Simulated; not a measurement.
## Geometry relaxation, with input and output: C$_{2}$H$_{7}$Si

C$_{2}$H$_{7}$Si, multiplicity 2, computed with PBE0/def2-SVP, UKS.

Figures and captions count atoms from 1; the log counts them from 0 in places.

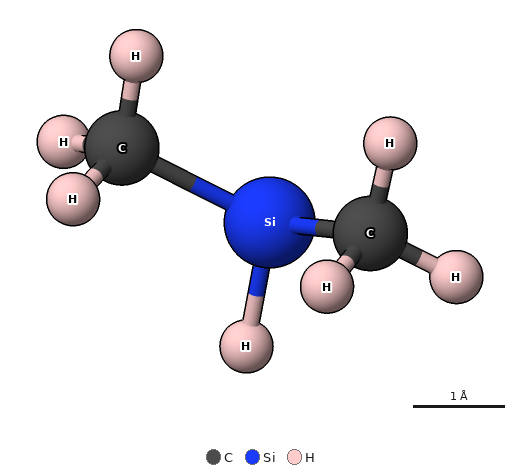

Figure 1. The structure as given in the input (ball-and-stick view, seen at a tilt).

Input file
```yaml
crystal:
  periodic: [false, false, false]
  atoms:
    - {symbol: C, position_ang: [-1.050200, 0.967200, -0.661200]}
    - {symbol: Si, position_ang: [-0.309200, -0.653200, -0.087600]}
    - {symbol: C, position_ang: [1.346600, -0.392300, 0.745700]}
    - {symbol: H, position_ang: [-2.015800, 0.806900, -1.146100]}
    - {symbol: H, position_ang: [-0.391700, 1.464600, -1.377800]}
    - {symbol: H, position_ang: [-1.204900, 1.644900, 0.182100]}
    - {symbol: H, position_ang: [-0.139900, -1.564200, -1.256100]}
    - {symbol: H, position_ang: [2.058200, 0.075200, 0.060400]}
    - {symbol: H, position_ang: [1.772600, -1.342000, 1.077400]}
    - {symbol: H, position_ang: [1.244800, 0.255200, 1.620300]}
basis:
  gaussian: {orbitals: def2-SVP}
magnetization: {spin_polarized: true, initial_magnetization: 1}
hamiltonian: {xc: pbe0}
relax: {}
```

Command:
```bash
dft run run.yaml --threads 1 --pin off --max-ram 3480MiB --events-out events.jsonl --progress --plain --runs-dir runs
```

What the program printed
```
The last accepted step is kept in runs//last_step.txt (removed where the run ends without a failure and the disk answers)
Functional definition: PBE0
  name "PBE0"
  parameter a = 0.25
  parameter kappa = 0.804
  parameter beta = 0.06672455060314922
  exchange = (1 - a)*pbe_x(kappa = kappa, mu = beta*pi^2/3) + a*exact_x
  correlation = pbe_c(beta = beta)
882 factors; integrals over basis functions are off by at most 3.3e-4 eV
mean field evaluation 1: about -10047.4903 eV, gradient 3.9e1 eV
mean field evaluation 2: about -10045.2939 eV, gradient 4.2e1 eV
mean field evaluation 4: about -10054.7674 eV, gradient 5.6e-1 eV
mean field evaluation 8: about -10054.7721 eV, gradient 1.0e-2 eV
mean field evaluation 16: about -10054.7721 eV, gradient 2.5e-5 eV
mean field -10054.77214332 eV, -369.5060608978 hartree, gradient 2.5e-5 eV, S^2 0.751773; 0 other end points of the search recorded, 0 dependent functions left out
the calculation of the forces begins
reference -10054.77217002 eV, -369.5060618788 hartree; 17, 16 occupied and 64, 65 virtual orbitals, 882 factors
relax step   1: F+E_penalty+E_count = -10054.77214332 eV  Δ(F+E_penalty+E_count) = +0.000e0 eV  max|allowed force component| = 2.555e-1 eV/Å  Δτ_max = 0.0000 Å  (26 SCF iters, accepted)
these checks for a lower state are left out or cut short: starts, cluster_reference, orbital_swaps, neighbouring_geometries, increment
882 factors; integrals over basis functions are off by at most 3.4e-4 eV
mean field -10054.78644111 eV, -369.5065863316 hartree, gradient 2.4e-5 eV, S^2 0.751856; 0 other end points of the search recorded, 0 dependent functions left out
the calculation of the forces begins
reference -10054.78646795 eV, -369.5065873181 hartree; 17, 16 occupied and 64, 65 virtual orbitals, 882 factors
relax step   2: F+E_penalty+E_count = -10054.78644111 eV  Δ(F+E_penalty+E_count) = -1.430e-2 eV  max|allowed force component| = 1.229e-1 eV/Å  Δτ_max = 0.0291 Å  (26 SCF iters, accepted)
these checks for a lower state are left out or cut short: starts, cluster_reference, orbital_swaps, neighbouring_geometries, increment
882 factors; integrals over basis functions are off by at most 3.3e-4 eV
mean field -10054.78818840 eV, -369.5066505434 hartree, gradient 2.0e-5 eV, S^2 0.751835; 0 other end points of the search recorded, 0 dependent functions left out
the calculation of the forces begins
reference -10054.78821523 eV, -369.5066515295 hartree; 17, 16 occupied and 64, 65 virtual orbitals, 882 factors
relax step   3: F+E_penalty+E_count = -10054.78818840 eV  Δ(F+E_penalty+E_count) = -1.747e-3 eV  max|allowed force component| = 2.853e-2 eV/Å  Δτ_max = 0.0103 Å  (23 SCF iters, accepted)
these checks for a lower state are left out or cut short: starts, cluster_reference, orbital_swaps, neighbouring_geometries, increment
882 factors; integrals over basis functions are off by at most 3.3e-4 eV
mean field -10054.78822800 eV, -369.5066519987 hartree, gradient 4.0e-5 eV, S^2 0.751835; 0 other end points of the search recorded, 0 dependent functions left out
the calculation of the forces begins
reference -10054.78825483 eV, -369.5066529849 hartree; 17, 16 occupied and 64, 65 virtual orbitals, 882 factors
relax step   4: F+E_penalty+E_count = -10054.78822800 eV  Δ(F+E_penalty+E_count) = -3.960e-5 eV  max|allowed force component| = 7.270e-3 eV/Å  Δτ_max = 0.0022 Å  (20 SCF iters, accepted)
882 factors; integrals over basis functions are off by at most 3.3e-4 eV
mean field evaluation 32: about -10054.7853 eV, gradient 3.9e-2 eV
```

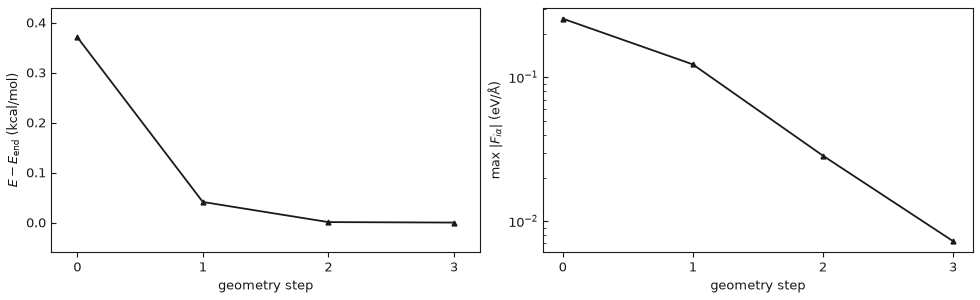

Figure 2. Progress of the relaxation, step by step (the first geometry is step 0 here and step 1 in the log).

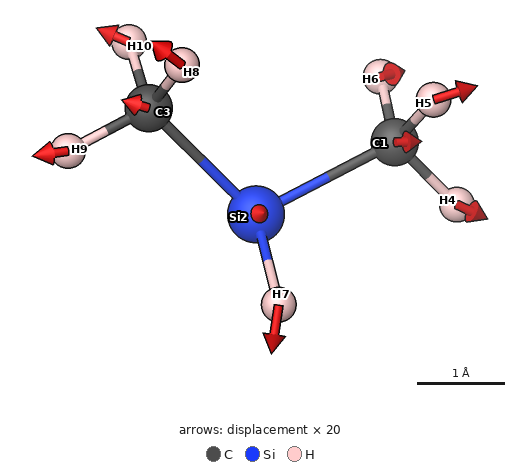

Figure 3. The starting structure with the displacements as red arrows, magnified 20 times (ball-and-stick view, seen at a tilt). The two geometries are laid on each other by the best rigid fit. Over 3 geometry steps the energy falls by 0.37 kcal/mol. Largest force component: 0.26 eV/Å at the start, 0.0073 eV/Å at the end. The atom that moves furthest after the best rigid fit is H7 (0.030 Å). Largest moves by element: H 0.030 Å, C 0.018 Å, Si 0.013 Å. Distances before and after: C1–Si2 1.872 → 1.886 Å, Si2–H7 1.491 → 1.502 Å, C1–H4 1.092 → 1.101 Å. (Atoms are counted from 1 in the order of the input.)

```
mean field -10054.78822800 eV, -369.5066519987 hartree, gradient 4.0e-5 eV, S^2 0.751835; 1 other end points of the search recorded, 0 dependent functions left out
the calculation of the forces begins
reference -10054.78825483 eV, -369.5066529849 hartree; 17, 16 occupied and 64, 65 virtual orbitals, 882 factors
Total energy: -10054.78825483 eV, -369.5066529849 hartree
Atom 0 at    -1.063361     0.977349    -0.667791 Å, force    -0.001592     0.006839    -0.003295 eV/Å
Atom 1 at    -0.302083    -0.652068    -0.098486 Å, force    -0.000534    -0.001574    -0.000573 eV/Å
Atom 2 at     1.360811    -0.397683     0.755170 Å, force     0.007270     0.001775     0.001907 eV/Å
Atom 3 at    -2.035694     0.810982    -1.155809 Å, force     0.001156    -0.001381     0.000439 eV/Å
Atom 4 at    -0.403057     1.485909    -1.391444 Å, force     0.000044    -0.002028     0.002324 eV/Å
Atom 5 at    -1.221900     1.658268     0.182813 Å, force    -0.000364    -0.001618    -0.000455 eV/Å
Atom 6 at    -0.151825    -1.590750    -1.261522 Å, force    -0.000781    -0.000435     0.000889 eV/Å
Atom 7 at     2.084627     0.074916     0.068842 Å, force    -0.003020    -0.000288     0.000518 eV/Å
Atom 8 at     1.786139    -1.356823     1.087460 Å, force    -0.001467     0.000112    -0.001100 eV/Å
Atom 9 at     1.256843     0.252200     1.637867 Å, force    -0.000712    -0.001403    -0.000654 eV/Å
Dipole moment:     0.075191     0.158509     0.025070 e Å
```

Trajectory as extended XYZ (Å, eV, eV/Å), 4 frames, from step=1 to step=4
```
10
Properties=species:S:1:pos:R:3:forces:R:3 step=1 energy=-10054.77214
C    -1.0502    0.9672   -0.6612   -0.1054  -0.0697   0.1133
Si   -0.3092   -0.6532   -0.0876   -0.0362  -0.0856  -0.0174
C     1.3466   -0.3923    0.7457   -0.1063  -0.0705   0.1155
H    -2.0158    0.8069   -1.1461   -0.2555  -0.0266  -0.1312
H    -0.3917    1.4646   -1.3778    0.2317   0.1508  -0.2347
H    -1.2049    1.6449    0.1821   -0.0490   0.1930   0.2081
H    -0.1399   -1.5642   -1.2561   -0.0197  -0.1747  -0.1358
H     2.0582    0.0752    0.0604    0.2213   0.1564  -0.2404
H     1.7726   -1.3420    1.0774    0.1241  -0.2396   0.0912
H     1.2448    0.2552    1.6203   -0.0052   0.1665   0.2314
10
Properties=species:S:1:pos:R:3:forces:R:3 step=2 energy=-10054.78644
C    -1.0622    0.9758   -0.6656    0.0015   0.0129  -0.0127
Si   -0.2951   -0.6477   -0.1063   -0.1123  -0.1229   0.0740
C     1.3579   -0.3969    0.7550    0.0172   0.0034  -0.0028
H    -2.0350    0.8115   -1.1486   -0.0559  -0.0203  -0.0325
H    -0.4051    1.4807   -1.3902    0.0460   0.0670  -0.0686
H    -1.2163    1.6563    0.1835   -0.0024   0.0336   0.0562
H    -0.1496   -1.5902   -1.2648    0.0175   0.0030  -0.0269
H     2.0806    0.0709    0.0690    0.0847   0.0449  -0.0459
H     1.7813   -1.3532    1.0914    0.0199  -0.0627   0.0119
H     1.2539    0.2551    1.6336   -0.0163   0.0411   0.0474
10
Properties=species:S:1:pos:R:3:forces:R:3 step=3 energy=-10054.78819
C    -1.0629    0.9767   -0.6674   -0.0057   0.0265  -0.0135
Si   -0.3015   -0.6518   -0.0993   -0.0088  -0.0200  -0.0040
C     1.3600   -0.3976    0.7549    0.0285   0.0069   0.0066
H    -2.0362    0.8108   -1.1538    0.0034  -0.0010   0.0012
H    -0.4037    1.4854   -1.3923   -0.0053  -0.0058   0.0084
H    -1.2199    1.6577    0.1836   -0.0003  -0.0021  -0.0023
H    -0.1505   -1.5898   -1.2629   -0.0011  -0.0005   0.0014
H     2.0850    0.0739    0.0686   -0.0087  -0.0038   0.0064
H     1.7847   -1.3565    1.0889   -0.0022   0.0021  -0.0021
H     1.2555    0.2535    1.6367    0.0002  -0.0024  -0.0020
10
Properties=species:S:1:pos:R:3:forces:R:3 step=4 energy=-10054.78823
C    -1.0634    0.9773   -0.6678   -0.0016   0.0068  -0.0033
Si   -0.3021   -0.6521   -0.0985   -0.0005  -0.0016  -0.0006
C     1.3608   -0.3977    0.7552    0.0073   0.0018   0.0019
H    -2.0357    0.8110   -1.1558    0.0012  -0.0014   0.0004
H    -0.4031    1.4859   -1.3914    0.0000  -0.0020   0.0023
H    -1.2219    1.6583    0.1828   -0.0004  -0.0016  -0.0005
H    -0.1518   -1.5908   -1.2615   -0.0008  -0.0004   0.0009
H     2.0846    0.0749    0.0688   -0.0030  -0.0003   0.0005
H     1.7861   -1.3568    1.0875   -0.0015   0.0001  -0.0011
H     1.2568    0.2522    1.6379   -0.0007  -0.0014  -0.0007
```

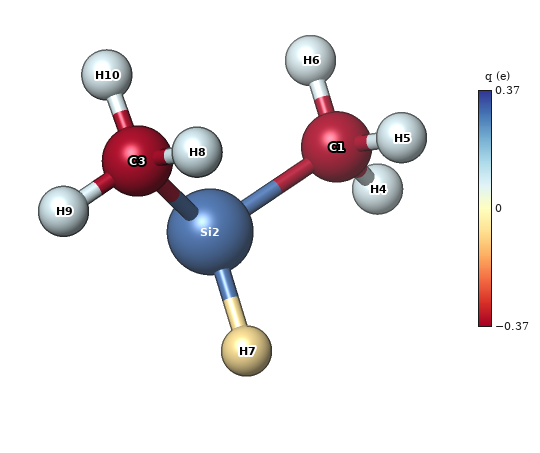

Figure 4. Mulliken charges, as the colour of each atom (ball-and-stick view, seen at a tilt; atoms are numbered from 1 in the order of the input). By element: C −0.35, Si +0.30 and H −0.07 to +0.08 e.

Results in brief

- outcome: converged
- total energy: −369.506653 hartree
- basis functions: 81
- largest force: 0.008 eV/Å
- ⟨S²⟩: 0.752
- SCF solution under orbital rotations: stable
- dipole moment: 0.85 D
- hardware: 1 thread of Arm Neoverse V1, 24 GiB of memory available, shared host
- wall time: 19 s
- peak memory: 0.19 GiB
